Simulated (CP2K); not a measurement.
# Si4 (silicon tetramer) at PM6

What is the vertical ionisation energy of Si4 (silicon tetramer) at PM6? 

Program for the calculation: CP2K 2026.2.

8 further runs of the same task are left out: 5 that didn't finish, 3 set aside as unsound or not needed.

### Step 1. The system as given

Si4 has 4 atoms, charge 0, and is taken as a singlet. As SMILES, `[Si]1[Si][Si][Si]1`. The shape is that of a GFN2-xTB optimisation.

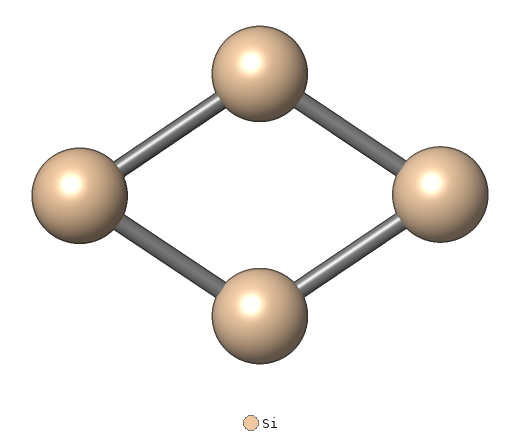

The structure, seen from a chosen angle (silicon light orange).

### Step 2. The energy at PM6

run.inp reads:

```
&GLOBAL
  PROJECT_NAME run
  RUN_TYPE ENERGY
  PRINT_LEVEL MEDIUM
&END GLOBAL

&FORCE_EVAL
  METHOD QUICKSTEP
  &DFT
    CHARGE 0
    MULTIPLICITY 1
    &QS
      METHOD PM6
      EPS_DEFAULT 1.0E-10
      &SE
        &COULOMB
          CUTOFF [angstrom] 50
          RC_RANGE [angstrom] 0
        &END COULOMB
        &EXCHANGE
          CUTOFF [angstrom] 50
          RC_RANGE [angstrom] 0
        &END EXCHANGE
      &END SE
    &END QS
    &POISSON
      PERIODIC NONE
      POISSON_SOLVER ANALYTIC
    &END POISSON
    &SCF
      SCF_GUESS ATOMIC
      EPS_SCF 1.0E-06
      MAX_SCF 40
      &OT ON
        MINIMIZER DIIS
        PRECONDITIONER FULL_ALL
      &END OT
      &OUTER_SCF
        EPS_SCF 1.0E-06
        MAX_SCF 5
      &END OUTER_SCF
    &END SCF
    &PRINT
      &MOMENTS
        PERIODIC F
        REFERENCE COM
        MAX_MOMENT 1
      &END MOMENTS
      &MO_CUBES
        NLUMO 3
        NHOMO -1
        WRITE_CUBE F
      &END MO_CUBES
      &HIRSHFELD OFF
      &END HIRSHFELD
    &END PRINT
  &END DFT
  &SUBSYS
    &CELL
      ABC [angstrom] 14.1 13 15
      PERIODIC NONE
    &END CELL
    &COORD
      UNIT bohr
      Si     1.9542036    -0.8997742     2.8819835
      Si    -1.7411181     0.8355802     1.4425413
      Si    -1.9373850     0.9362459    -2.8813788
      Si     1.7242995    -0.8720330    -1.4431460
    &END COORD
    &TOPOLOGY
      &CENTER_COORDINATES
      &END CENTER_COORDINATES
    &END TOPOLOGY
  &END SUBSYS
&END FORCE_EVAL
```

On the command line:

```bash
$ OMP_NUM_THREADS=1 cp2k.psmp -i run.inp -o run.out
```

Standard output:

```text
CP2K| version string:                                       CP2K version 2026.2
[...]
 GLOBAL| Method name                                                        CP2K
[...]
 GLOBAL| Run type                                                         ENERGY
[...]
                             - Atoms:                                          4
[...]
                             - Spherical basis functions:                     36
[...]
 Number of electrons:                                                         16
[...]
     1 OT DIIS     0.15E+00    0.0     0.22677750        -8.8183817919 -8.82E+00
[...]
    23 OT DIIS     0.15E+00    0.0     0.00000085       -10.4420848339 -6.00E-10
  *** SCF run converged in    23 steps ***
  Core-core repulsion energy [eV]:                            373.70278448936341
  Core Hamiltonian energy [eV]:                              -404.33376340802909
  Two-electron integral energy [eV]:                         -507.02519951992900
  Electronic energy [eV]:                                    -657.84636316799356
  Total energy [eV]:                                         -284.14357867863015
  Atomic reference energy [eV]:                               292.51400954443659
  Heat of formation [kcal/mol]:                               193.02673664800511
[...]
 SE_DIPOLE| Moment [Debye]          0.04436940       0.08169296      -0.00306437
 SE_DIPOLE| Derivative [a.u.]       0.00000000       0.00000000       0.00000000
 *** WARNING in qs_scf_post_se.F:140 :: Printing of MO cube files not ***
 *** implemented for Semi-Empirical method.                           ***
 ENERGY| Total FORCE_EVAL ( QS ) energy [hartree]            -10.442084833923975
[...]
```

Wall time 1.2 s (1 thread of Intel Xeon 6975P-C (Granite Rapids), shared host); peak memory 0.19 GiB.

### Step 3. The doublet cation, same level

mol.inp reads:

```
&GLOBAL
 PROJECT mol
 RUN_TYPE ENERGY
 PRINT_LEVEL MEDIUM
&END

&FORCE_EVAL
 METHOD QS
 &DFT
  CHARGE 1
  MULTIPLICITY 2
  LSD T
  &QS
   METHOD PM6
   EPS_DEFAULT 1.0E-10
   &SE
    &COULOMB
     CUTOFF [angstrom] 50
     RC_RANGE [angstrom] 0
    &END
    &EXCHANGE
     CUTOFF [angstrom] 50
     RC_RANGE [angstrom] 0
    &END
   &END
  &END
  &POISSON
   PERIODIC NONE
   POISSON_SOLVER ANALYTIC
  &END
  &SCF
   SCF_GUESS ATOMIC
   EPS_SCF 1.0E-06
   MAX_SCF 100
   ADDED_MOS 8
   &DIAGONALIZATION
    ALGORITHM STANDARD
   &END
   &MIXING
    METHOD DIRECT_P_MIXING
    ALPHA 0.4
   &END
  &END
  &PRINT
   &MOMENTS
    PERIODIC F
    REFERENCE COM
    MAX_MOMENT 1
   &END
   &MO ON
    ENERGIES T
    OCCUPATION_NUMBERS T
    NDIGITS 6
    &EACH
     QS_SCF 0
    &END
    ADD_LAST NUMERIC
   &END
   &HIRSHFELD OFF
   &END
  &END
 &END
 &SUBSYS
  &CELL
   ABC 14.1 13 15
   PERIODIC NONE
  &END
  &COORD
   UNIT bohr
   Si     1.9542036    -0.8997742     2.8819835
   Si    -1.7411181     0.8355802     1.4425413
   Si    -1.9373850     0.9362459    -2.8813788
   Si     1.7242995    -0.8720330    -1.4431460
  &END
  &TOPOLOGY
   &CENTER_COORDINATES
   &END
  &END
 &END
&END
```

On the command line:

```bash
$ OMP_NUM_THREADS=1 cp2k.psmp -i mol.inp > mol.out 2>&1
```

Standard output:

```text
CP2K| version string:                                       CP2K version 2026.2
[...]
 GLOBAL| Method name                                                        CP2K
[...]
 GLOBAL| Run type                                                         ENERGY
[...]
                             - Atoms:                                          4
[...]
                             - Spherical basis functions:                     36
[...]
 Number of electrons:                                                          8
[...]
     1 P_Mix/Diag. 0.40E+00    0.0     0.42516197        -7.9382859402 -7.94E+00
[...]
    32 DIIS/Diag.  0.78E-06    0.0     0.00000096       -10.2029389957 -6.21E-11
  *** SCF run converged in    32 steps ***
  Core-core repulsion energy [eV]:                            373.70278448936341
  Core Hamiltonian energy [eV]:                              -384.36542554615943
  Two-electron integral energy [eV]:                         -533.94689684014725
  Electronic energy [eV]:                                    -651.33887396623300
  Total energy [eV]:                                         -277.63608947686964
  Atomic reference energy [eV]:                               292.51400954443659
  Heat of formation [kcal/mol]:                               343.09301454049307
[...]
 SE_DIPOLE| Moment [Debye]          0.00709146       0.00674667      -0.00266685
 SE_DIPOLE| Derivative [a.u.]       0.00000000       0.00000000       0.00000000
 ENERGY| Total FORCE_EVAL ( QS ) energy [hartree]            -10.202938995694486
[...]
```

Wall time 0.94 s (1 thread of Intel Xeon 6975P-C (Granite Rapids), shared host); peak memory 0.19 GiB.

### Step 4. What came out

Level: PM6.

| quantity | value |
| --- | --- |
| singlet Si4: total energy | -10.44208 Eh |
| singlet Si4: dipole moment | 0.09 D |
| singlet Si4: heat of formation | 193.0 kcal/mol |
| doublet cation: total energy | -10.20294 Eh |
| doublet cation: HOMO energy (highest over α and β) | -10.25 eV |
| doublet cation: LUMO energy (lowest over α and β) | -6.59 eV |
| doublet cation: heat of formation | 343.1 kcal/mol |
| vertical ionisation energy (to the doublet cation) | 6.507 eV |

The vertical ionisation energy comes to 6.51 eV (150 kcal/mol).
